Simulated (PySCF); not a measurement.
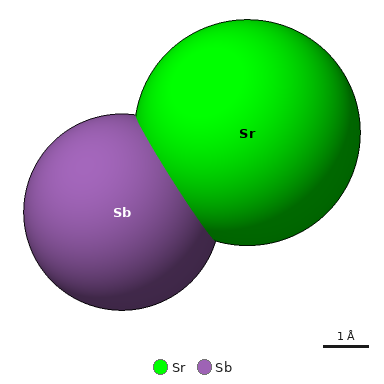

A diatomic species, drawn at its r2SCANh/STO-3G (UKS) bond length. Charge 0, quartet. Singly occupied orbitals: π↑↑ σ↑. Program: PySCF 2.14.0; non-relativistic.

Give the equilibrium distance, the harmonic wavenumber and the dissociation energy to ground-configuration atoms with SCS-MP2/STO-3G (UHF); r2SCANh/STO-3G (UKS); wB97X/STO-3G (UKS).

The species is SrSb.

```
               level  r_e (Å)  ω_e (cm⁻¹)  D_e (eV)
SCS-MP2/STO-3G (UHF)    3.395         144      0.38
r2SCANh/STO-3G (UKS)    3.353         158      1.11
  wB97X/STO-3G (UKS)    3.338         156      0.88
```
